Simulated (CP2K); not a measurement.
# C3H7FSi (SMILES C=C[SiH](C)F), step by step

Aim: a geometry optimisation (GFN1-xTB), then a geometry optimisation, then a band of images between two shapes (GFN1-xTB) of C3H7FSi. 

The calculation is run with CP2K 2026.2.

5 further runs of the same task are left out: 1 that didn't finish, 4 set aside as unsound or not needed.

**1. The structure to begin with**

C3H7FSi: 12 atoms, total charge 0, spin state singlet. SMILES: `C=C[SiH](C)F`. Geometry: a rough force-field guess. This is one conformer, not always the lowest. The run starts from this shape.

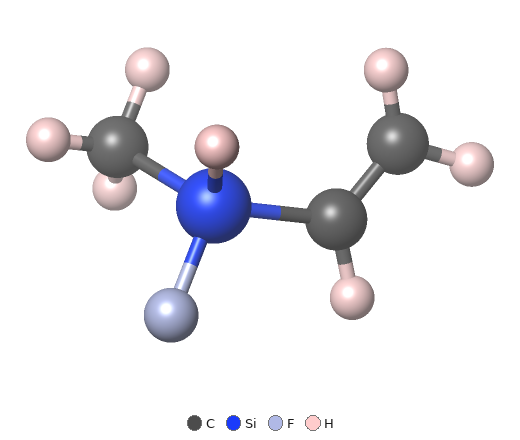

The structure, seen from a chosen angle (carbon dark grey, silicon blue, fluorine light blue, hydrogen pink).

**2. A structure relaxation at GFN1-xTB (run 1)**

The input, calc.inp:

```
&FORCE_EVAL
  METHOD Quickstep
  &DFT
    # Quickstep
    &QS
      METHOD XTB
      EPS_DEFAULT 1.0E-10
      &XTB
        GFN_TYPE TBLITE
        &TBLITE
          METHOD GFN1
        &END
        CHECK_ATOMIC_CHARGES F
      &END
    &END
    # no periodic images
    &POISSON
      PERIODIC NONE
      POISSON_SOLVER ANALYTIC
    &END
    &SCF
      SCF_GUESS ATOMIC
      EPS_SCF 1.0E-07
      MAX_SCF 150
      ADDED_MOS 8
      &DIAGONALIZATION
        ALGORITHM STANDARD
      &END
      &MIXING
        METHOD DIRECT_P_MIXING
        ALPHA 0.4
      &END
      &SMEAR ON
        METHOD FERMI_DIRAC
        ELECTRONIC_TEMPERATURE [K] 300
      &END
    &END
    &PRINT
      &MOMENTS
        PERIODIC F
        REFERENCE COM
        MAX_MOMENT 1
      &END
      &MULLIKEN OFF
      &END
      &HIRSHFELD OFF
      &END
    &END
  &END
  &SUBSYS
    &CELL
      ABC 13.6 11.7 11.1
      PERIODIC NONE
    &END
    &COORD
      C     -2.003500    -0.526400    -0.133800
      C     -1.161100     0.480700    -0.397200
      Si     0.437300     0.720200     0.409100
      C      1.769200    -0.567800    -0.058300
      F      1.036100     2.136100    -0.070900
      H     -1.890800    -1.236300     0.602100
      H     -2.962700    -0.516000    -0.690600
      H     -1.330400     1.251200    -1.157400
      H      0.295600     0.760500     1.938300
      H      2.666500    -0.395800     0.443500
      H      1.347900    -1.574100     0.269900
      H      1.873000    -0.587500    -1.120600
    &END
    &TOPOLOGY
      &CENTER_COORDINATES
      &END
    &END
  &END
&END
&MOTION
  &GEO_OPT
    OPTIMIZER BFGS
    MAX_ITER 100
    MAX_FORCE 4.5E-04
    RMS_FORCE 3.0E-04
  &END
  &PRINT
    &TRAJECTORY
      &EACH
        GEO_OPT 1
      &END
    &END
    &FORCES ON
      &EACH
        GEO_OPT 1
      &END
    &END
    &RESTART OFF
    &END
    &RESTART_HISTORY OFF
    &END
  &END
&END
&GLOBAL
  PROJECT calc
  RUN_TYPE GEO_OPT
  PRINT_LEVEL LOW
&END
```

Launch:

```sh
$ OMP_NUM_THREADS=1 cp2k.psmp calc.inp > calc.out
```

Standard output:

```text
CP2K| version string:                                       CP2K version 2026.2
 CP2K| Input file name                                                  calc.inp

 GLOBAL| Basis set file name                                           BASIS_SET
 GLOBAL| Potential file name                                           POTENTIAL
 GLOBAL| Coordinate file name                                      __STD_INPUT__
 GLOBAL| Method name                                                        CP2K
 GLOBAL| Project name                                                       calc
 GLOBAL| Run type                                                        GEO_OPT
 GLOBAL| FFT library                                                       FFTW3
 GLOBAL| Diagonalization library                                       ScaLAPACK
 GLOBAL| Global print level                                                  LOW
 GLOBAL| Total number of message passing processes                             1
 GLOBAL| Number of threads for this process                                    1
 GLOBAL| CPU model name                                                  UNKNOWN

 GENERATE|  Preliminary Number of Bonds generated:                             0
 GENERATE|  Achieved consistency in connectivity generation.

                  #####   #####        #     #   #     #       #
                 #     # #     #      #    ##### #     #   # #####  ####
                 #     # #           #       #   ###   #       #   #    #
                 #     #  #####     #        #   #  #  #   #   #   ######
                 #   # #       #   #         #   #   # #   #   #   #
                 #    #  #     #  #          #   #  #  # # #   #    #   #
                  #### #  #####  #           #   ###   ##  #   #     ###

                                   GFN1-xTB
                                 Version 0.0

 TOTAL NUMBERS AND MAXIMUM NUMBERS

  Total number of            - Atomic kinds:                                   4
                             - Atoms:                                         12
                             - Shell sets:                                    25
                             - Shells:                                        25
                             - Primitive Cartesian functions:                141
                             - Cartesian basis functions:                     40
                             - Spherical basis functions:                     39

  Maximum angular momentum of the orbital basis functions:                     2

 SCF PARAMETERS         Density guess:                                    ATOMIC
                        --------------------------------------------------------
                        max_scf:                                             150
                        max_scf_history:                                       0
                        max_diis:                                              4
                        --------------------------------------------------------
                        eps_scf:                                        1.00E-07
                        eps_scf_history:                                0.00E+00
                        eps_diis:                                       1.00E-01
                        eps_eigval:                                     1.00E-05
                        --------------------------------------------------------
                        level_shift [a.u.]:                             0.000000
                        added MOs                                        24    0
                        --------------------------------------------------------
                        Mixing method:                           DIRECT_P_MIXING
                        --------------------------------------------------------
                        Smear method:                                FERMI_DIRAC
                        Electronic temperature [K]:                        300.0
                        Electronic temperature [a.u.]:                  9.50E-04
                        Accuracy threshold:                             1.00E-10
                        --------------------------------------------------------
                        No outer SCF

 BFGS| Use rational function optimization for step estimation:                NO
 BFGS| Use model Hessian for initial guess:                                  YES
 BFGS| Restart Hessian:                                                       NO
 BFGS| Trust radius:                                                       0.472

 *******************************************************************************
 ***                     STARTING GEOMETRY OPTIMIZATION                      ***
 ***                                   BFGS                                  ***
 *******************************************************************************

 Extrapolation method: initial_guess

 Number of electrons:                                                         30
 Number of occupied orbitals:                                                 15
 Number of molecular orbitals:                                                39

 Number of orbital functions:                                                 39
 Number of independent orbital functions:                                     39

 SCF WAVEFUNCTION OPTIMIZATION

[... 30 lines left out ...]
  Total energy (extrapolated to T->0):                        -17.14404605867374
[... 50 lines left out ...]
  Electrostatic energy:                                         0.01360669606361
[... 13 lines left out ...]
 TB_DIPOLE| Derivative [a.u.]       0.00000000       0.00000000       0.00000000
[... 61 lines left out ...]
  *** SCF run converged in    10 steps ***
[... 14 lines left out ...]
 TB_DIPOLE| Ref. Point [Bohr]      13.44377251      11.63264463       9.87561466
[... 31 lines left out ...]
 OPT| Convergence limit for RMS gradient                            0.0003000000
[... 43 lines left out ...]
  Total energy:                                               -17.16059160066177
[... 28 lines left out ...]
 OPT| RMS step size is converged                                              NO
[... 45 lines left out ...]
  Non-self consistent dispersion energy:                       -0.00387002256747
[... 28 lines left out ...]
 OPT| Convergence limit for maximum step size                       0.0030000000
[... 46 lines left out ...]
  Repulsive potential energy:                                   0.18960036749381
[... 13 lines left out ...]
 TB_DIPOLE| Moment [Debye]         -0.40357136      -1.50746157       0.23888617
[... 49 lines left out ...]
  Step     Update method      Time    Convergence         Total energy    Change
[... 24 lines left out ...]
 TB_DIPOLE| Dipole type                                             non-periodic
[... 29 lines left out ...]
 OPT| Maximum gradient is converged                                          YES
[... 43 lines left out ...]
  Fermi energy:                                                -0.30244607195446
[... 29 lines left out ...]
 OPT| Convergence limit for RMS step size                           0.0015000000
[... 43 lines left out ...]
  Self-consistent dispersion energy:                            0.00000000000000
[... 19 lines left out ...]
 OPT| Total energy [hartree]                                      -17.1608133401
[... 54 lines left out ...]
  Core Hamiltonian energy:                                    -17.35983208849833
[... 13 lines left out ...]
 TB_DIPOLE| Moment [a.u.]          -0.16934383      -0.59112037       0.09539116
[... 31 lines left out ...]
 OPT| RMS gradient is converged                                              YES
[... 40 lines left out ...]
  Total energy (extrapolated to T->0):                        -17.16081838064871
[... 30 lines left out ...]
 OPT| Convergence limit for maximum gradient                        0.0004500000
[... 42 lines left out ...]
  Electronic entropic energy:                                  -0.00000000000000
[... 27 lines left out ...]
 OPT| Maximum step size is converged                                          NO
[... 45 lines left out ...]
  Electrostatic energy:                                         0.01318127913875
[... 13 lines left out ...]
 TB_DIPOLE| Derivative [a.u.]       0.00000000       0.00000000       0.00000000
[... 58 lines left out ...]
  *** SCF run converged in     7 steps ***
[... 14 lines left out ...]
 TB_DIPOLE| Ref. Point [Bohr]      13.44953653      11.61804130       9.87821564
[... 31 lines left out ...]
 OPT| Convergence limit for RMS gradient                            0.0003000000
[... 41 lines left out ...]
  Total energy:                                               -17.16082482307025
[... 28 lines left out ...]
 OPT| RMS step size is converged                                              NO
[... 42 lines left out ...]
  Non-self consistent dispersion energy:                       -0.00385778700299
[... 28 lines left out ...]
 OPT| Convergence limit for maximum step size                       0.0030000000
[... 45 lines left out ...]
  Repulsive potential energy:                                   0.18968585499762
[... 13 lines left out ...]
 TB_DIPOLE| Moment [Debye]         -0.42312376      -1.50323661       0.24854905
[... 49 lines left out ...]
  Step     Update method      Time    Convergence         Total energy    Change
[... 23 lines left out ...]
 TB_DIPOLE| Dipole type                                             non-periodic
[... 29 lines left out ...]
 OPT| Maximum gradient is converged                                          YES
[... 41 lines left out ...]
  Fermi energy:                                                -0.30262550562357

  Total energy:                                               -17.16082739069836
  Total energy (extrapolated to T->0):                        -17.16082739069836

 TB_DIPOLE| Dipole type                                             non-periodic
 TB_DIPOLE| Ref. Point [Bohr]      13.44781038      11.61539505       9.87543946
 TB_DIPOLE| Moment [a.u.]          -0.16601307      -0.59201972       0.09712030
 TB_DIPOLE| Moment [Debye]         -0.42196310      -1.50476389       0.24685515
 TB_DIPOLE| Derivative [a.u.]       0.00000000       0.00000000       0.00000000

 ENERGY| Total FORCE_EVAL ( QS ) energy [hartree]            -17.160827390698358

 OPT| **************************************************************************
 OPT| Step number                                                             18
 OPT| Optimization method                                                   BFGS
 OPT| Total energy [hartree]                                      -17.1608273907
 OPT| Effective energy change [hartree]                            -0.0000001778
 OPT| Predicted energy change [hartree]                            -0.0000001366
 OPT| Scaling factor                                                0.0000000000
 OPT| Step size                                                     0.0013421992
 OPT| Trust radius                                                  0.4724315332
 OPT| Decrease in energy                                                     YES
 OPT| Used time [s]                                                        0.039
 OPT|
 OPT| Maximum step size                                             0.0013421992
 OPT| Convergence limit for maximum step size                       0.0030000000
 OPT| Maximum step size is converged                                         YES
 OPT|
 OPT| RMS step size                                                 0.0005095133
 OPT| Convergence limit for RMS step size                           0.0015000000
 OPT| RMS step size is converged                                             YES
 OPT|
 OPT| Maximum gradient                                              0.0000694100
 OPT| Convergence limit for maximum gradient                        0.0004500000
 OPT| Maximum gradient is converged                                          YES
 OPT|
 OPT| RMS gradient                                                  0.0000199789
 OPT| Convergence limit for RMS gradient                            0.0003000000
 OPT| RMS gradient is converged                                              YES
 OPT| **************************************************************************
 OPT| Estimated peak process memory after this step [MiB]                    144

 *******************************************************************************
 ***                    GEOMETRY OPTIMIZATION COMPLETED                      ***
 *******************************************************************************

 write_final_structure: Optimization converged, writing XYZ file gladly:
  calc-FINAL-1_18.xyz

 write_final_structure: Optimization converged, writing CIF file gladly:
  calc-FINAL-1_18.cif

 write_final_structure: Done!

                    Reevaluating energy at the minimum

 Extrapolation method: ASPC

 Number of electrons:                                                         30
 Number of occupied orbitals:                                                 15
 Number of molecular orbitals:                                                39

 Number of orbital functions:                                                 39
 Number of independent orbital functions:                                     39

 SCF WAVEFUNCTION OPTIMIZATION

  Step     Update method      Time    Convergence         Total energy    Change
  ------------------------------------------------------------------------------
     1 TBLite/Diag 0.40E+00    0.0     0.00000002       -17.1608273907 -1.72E+01

  *** SCF run converged in     1 steps ***

  Core Hamiltonian energy:                                    -17.35979286712077
  Repulsive potential energy:                                   0.18962704175535
  Electrostatic energy:                                         0.01319462874905
  Self-consistent dispersion energy:                            0.00000000000000
  Non-self consistent dispersion energy:                       -0.00385619408198
  Correction for halogen bonding:                               0.00000000000000
  Electronic entropic energy:                                  -0.00000000000000
  Fermi energy:                                                -0.30262551069796

  Total energy:                                               -17.16082739069834
  Total energy (extrapolated to T->0):                        -17.16082739069834

 TB_DIPOLE| Dipole type                                             non-periodic
 TB_DIPOLE| Ref. Point [Bohr]      13.44781038      11.61539505       9.87543946
 TB_DIPOLE| Moment [a.u.]          -0.16601292      -0.59201971       0.09712028
 TB_DIPOLE| Moment [Debye]         -0.42196272      -1.50476388       0.24685510
 TB_DIPOLE| Derivative [a.u.]       0.00000000       0.00000000       0.00000000

 ENERGY| Total FORCE_EVAL ( QS ) energy [hartree]            -17.160827390698344

 MEMORY| Estimated peak process memory [MiB]                                 145

 -------------------------------------------------------------------------------
 -                                                                             -
 -                                T I M I N G                                  -
 -                                                                             -
 -------------------------------------------------------------------------------
 SUBROUTINE                       CALLS  ASD         SELF TIME        TOTAL TIME
                                MAXIMUM       AVERAGE  MAXIMUM  AVERAGE  MAXIMUM
 CP2K                                 1  1.0    0.004    0.004    0.825    0.825
 cp_geo_opt                           1  2.0    0.000    0.000    0.813    0.813
 geoopt_bfgs                          1  3.0    0.005    0.005    0.813    0.813
 cp_eval_at                          20  4.0    0.004    0.004    0.793    0.793
 qs_forces                           19  5.0    0.002    0.002    0.776    0.776
 qs_energies                         20  6.0    0.001    0.001    0.634    0.634
 scf_env_do_scf                      20  7.0    0.001    0.001    0.447    0.447
 scf_env_do_scf_inner_loop          166  8.0    0.026    0.026    0.445    0.445
 qs_scf_new_mos                     166  9.0    0.003    0.003    0.357    0.357
 cp_dbcsr_plus_fm_fm_t              205 10.8    0.003    0.003    0.215    0.215
 dbcsr_multiply_generic             290 12.0    0.013    0.013    0.200    0.200
 calculate_dm_sparse                186 10.0    0.002    0.002    0.197    0.197
 init_scf_run                        20  7.0    0.000    0.000    0.123    0.123
 scf_env_initial_rho_setup           20  8.0    0.000    0.000    0.116    0.116
 wfi_extrapolate                     20  8.9    0.001    0.001    0.114    0.114
 -------------------------------------------------------------------------------

 -------------------------------------------------------------------------------
```

Wall time 1.2 s (1 thread of Arm Neoverse N1, shared host); peak memory 0.14 GiB.

Steps, from the record of the run:

```
step  energy from the first frame kept (eV)  largest force (eV/Å)
   1                                 0.0000                1.4810
   2                                -0.0694                0.4135
   3                                -0.0826                0.2007
   4                                -0.0872                0.0976
   5                                -0.0882                0.0379
   6                                -0.0884                0.0269
   7                                -0.0885                0.0267
   8                                -0.0886                0.0259
   9                                -0.0887                0.0171
  10                                -0.0887                0.0116
  11                                -0.0888                0.0153
  12                                -0.0888                0.0199
  13                                -0.0889                0.0165
  14                                -0.0889                0.0090
  15                                -0.0889                0.0081
  16                                -0.0890                0.0109
  17                                -0.0890                0.0076
  18                                -0.0890                0.0036
  19                                -0.0890                0.0036
```

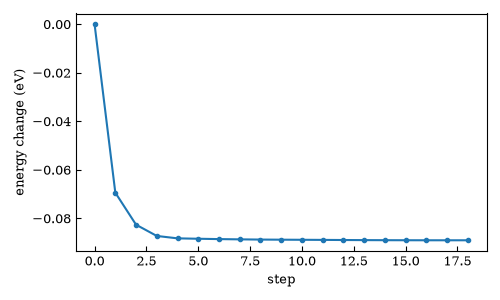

Energy along the run.

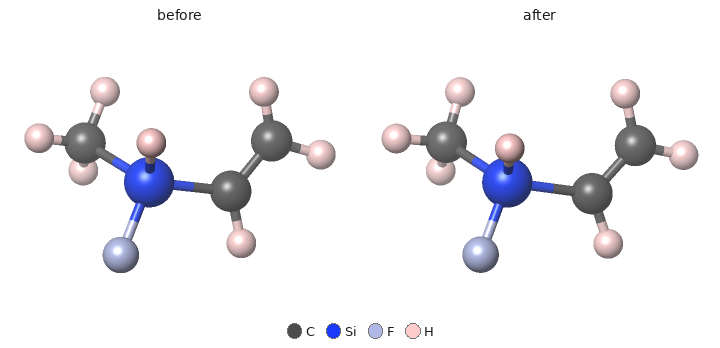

Before and after, at one scale.

After the run. Bond lengths: C1–C2 1.337 Å, C2–Si3 1.886 Å, Si3–C4 1.904 Å, Si3–F5 1.589 Å, C1–H6 1.084 Å, C1–H7 1.085 Å, C2–H8 1.094 Å, Si3–H9 1.447 Å, C4–H10 1.096 Å, C4–H11 1.094 Å, C4–H12 1.097 Å. Some angles: C1–C2–Si3 126.1°, C2–Si3–C4 112.7°, C2–Si3–F5 106.3°, C4–Si3–F5 107.6°, C1–C2–H8 115.5°, Si3–C2–H8 118.4°, C2–C1–H6 122.6°, C2–C1–H7 122.7°, C2–Si3–H9 112.4°, C4–Si3–H9 111.9°.

(Part 1 of 3 ends here.)
